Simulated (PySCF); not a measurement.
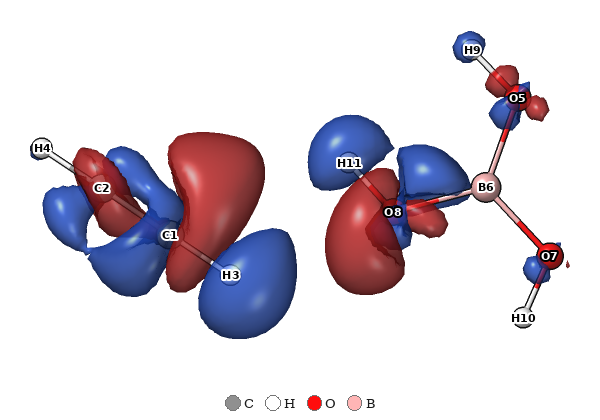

Figure. C$_{2}$H$_{5}$BO$_{3}$, SMILES `C#C.OB(O)O`. Density of the complex less the densities of the two fragments at the same geometry, ±0.0015 e/Å³ (red: gain, blue: loss). Fragment A: H2C2 (atoms 1–4); fragment B: BH3O3.

Method: r2SCAN/6-31+G*; geometry: GFN2-xTB; program: PySCF.

The calculation's input:

```python
import numpy as np
from pyscf import gto, scf, dft
from pyscf.scf import atom_ks, atom_hf
from scipy.linalg import block_diag
from pyscf.dispersion import dftd3

def solve(mol, dm0=None, hcore=None):
    mf = (dft.UKS if mol.spin else dft.RKS)(mol, xc='r2scan')
    mf.grids.level = 3
    mf = mf.density_fit(auxbasis='def2-universal-jkfit')
    mf.conv_tol, mf.max_cycle = 1e-8, 80
    if hcore is not None:
        mf.get_hcore = lambda *args: hcore
    mf.kernel(dm0)
    if not mf.converged:
        mf = mf.newton().run(mf.mo_coeff, mf.mo_occ, max_cycle=30)
    assert mf.converged, 'SCF not converged'
    return mf

mol = gto.M(atom='''
C     -2.97986    -0.44261     0.08950
C     -3.92345     0.28056    -0.02382
H     -2.14236    -1.07023     0.18320
H     -4.76132     0.90576    -0.12160
O      2.06163     1.28792     0.04587
B      1.55050     0.03262    -0.01192
O      2.42026    -0.99953     0.01647
O      0.20977    -0.24765    -0.09571
H      1.43547     2.00967     0.02986
H      1.99657    -1.85581    -0.03142
H     -0.39433     0.49387    -0.12756
''', basis='6-31+g*', charge=0, spin=0, verbose=4)
mol_a = gto.M(atom='''
C     -2.97986    -0.44261     0.08950
C     -3.92345     0.28056    -0.02382
H     -2.14236    -1.07023     0.18320
H     -4.76132     0.90576    -0.12160
ghost-O      2.06163     1.28792     0.04587
ghost-B      1.55050     0.03262    -0.01192
ghost-O      2.42026    -0.99953     0.01647
ghost-O      0.20977    -0.24765    -0.09571
ghost-H      1.43547     2.00967     0.02986
ghost-H      1.99657    -1.85581    -0.03142
ghost-H     -0.39433     0.49387    -0.12756
''', basis='6-31+g*', charge=0, spin=0, verbose=4)
mol_b = gto.M(atom='''
ghost-C     -2.97986    -0.44261     0.08950
ghost-C     -3.92345     0.28056    -0.02382
ghost-H     -2.14236    -1.07023     0.18320
ghost-H     -4.76132     0.90576    -0.12160
O      2.06163     1.28792     0.04587
B      1.55050     0.03262    -0.01192
O      2.42026    -0.99953     0.01647
O      0.20977    -0.24765    -0.09571
H      1.43547     2.00967     0.02986
H      1.99657    -1.85581    -0.03142
H     -0.39433     0.49387    -0.12756
''', basis='6-31+g*', charge=0, spin=0, verbose=4)
ab, a, b = solve(mol), solve(mol_a), solve(mol_b)
e_int = ab.e_tot - a.e_tot - b.e_tot
print('counterpoise-corrected interaction energy / kcal/mol', e_int * 627.5095)
def disp(atoms, charge):
    m = gto.M(atom=atoms, charge=charge, basis='sto-3g', spin=None, unit='Bohr', verbose=0)
    return dftd3.DFTD3Dispersion(m, xc='r2scan', version='d3bj').get_dispersion()['energy']
e_disp = disp(mol._atom, mol.charge) - disp(mol._atom[:4], mol_a.charge) - disp(mol._atom[4:], mol_b.charge)
print('D3(BJ) part / kcal/mol', e_disp * 627.5095)
# spherically averaged free atoms, for the promolecule
atm = atom_ks.get_atm_nrks(mol, xc='r2scan')
pro = block_diag(*[(atm[a[0]][2] * atm[a[0]][3]) @ atm[a[0]][2].T for a in mol._atom])
np.savez('result.npz', e_int=e_int, e_disp=e_disp, dm_a=a.make_rdm1(), dm_b=b.make_rdm1(), c=ab.mo_coeff, occ=ab.mo_occ, eps=ab.mo_energy, pro=pro, d=[f.dip_moment(verbose=0) for f in (ab, a, b)])
```

Command:

```sh
OMP_NUM_THREADS=1 python input.py
```

The run took 75 s on 1 thread of Intel(R) Xeon(R) Platinum 8259CL CPU @ 2.50GHz (Skylake/Cascade Lake) (shared host), peak memory 0.53 GiB.

Partitions, critical points and surface values were worked out afterwards from this run's density.

> Which way does charge flow?

Hirshfeld charges show almost no net transfer (under 0.005 e). By Hirshfeld charges, electrons gather most on O8 (−0.005 e) and leave H3 most (+0.007 e); 0.04 e is displaced in all, which induces a dipole of 0.06 D.

> What is the interaction energy, and which contacts carry it?

The counterpoise-corrected interaction energy of the frozen fragments is −2.2 kcal/mol without dispersion correction and −2.5 kcal/mol with D3(BJ). The pair geometry is semi-empirical, not a minimum at this level. Contacts: H3···O8, weak C–H hydrogen bond, 2.51 Å, ρ = 0.008 a.u. The pose is a local one from a semi-empirical search, not shown to be the most stable.
